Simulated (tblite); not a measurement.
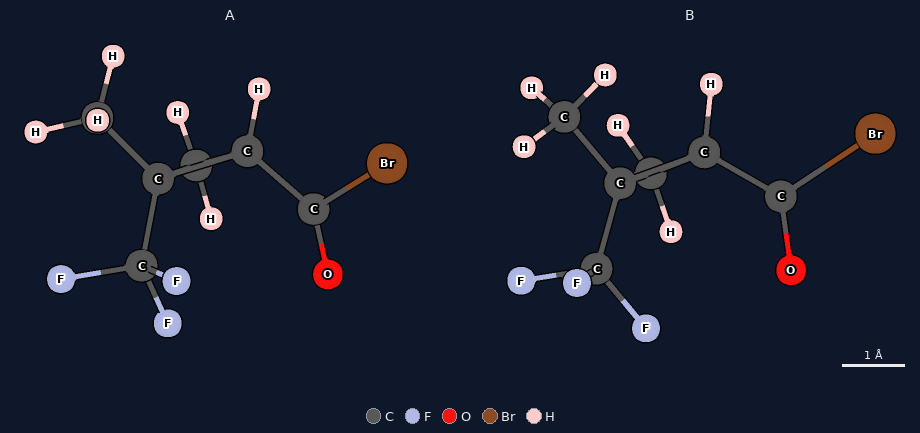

Two geometries of C6H6BrF3O, drawn at one scale. One is the start of a relaxation, the other its converged end. Style: ball-and-stick. Shown at a tilt.

Theory: tblite, GFN2-xTB geometry optimisation, gas phase. 

### Which one is relaxed?

Structure A is the relaxed one. The energy falls by 19.3 kcal/mol in 154 geometry steps. The atom that moves furthest after the best rigid fit is an H atom (1.19 Å). Largest moves by element: H 1.19 Å, Br 1.09 Å, F 0.98 Å, O 0.39 Å, C 0.24 Å. Some distances before and after: C–F 1.407 → 1.342 Å, Br–C 1.927 → 1.973 Å, C–H 1.128 → 1.082 Å, C–C 1.484 → 1.528 Å. Bond angles that change, for instance: C–C–C 126.3° → 117.6°, H–C–H 122.7° → 114.6°, C–C–Br 118.5° → 110.7°. Groups turn about C–C by about 55°, C–C by about 40°, C–C by about 25°. The run took 4.2 s on 1 thread of AMD EPYC (shared host).
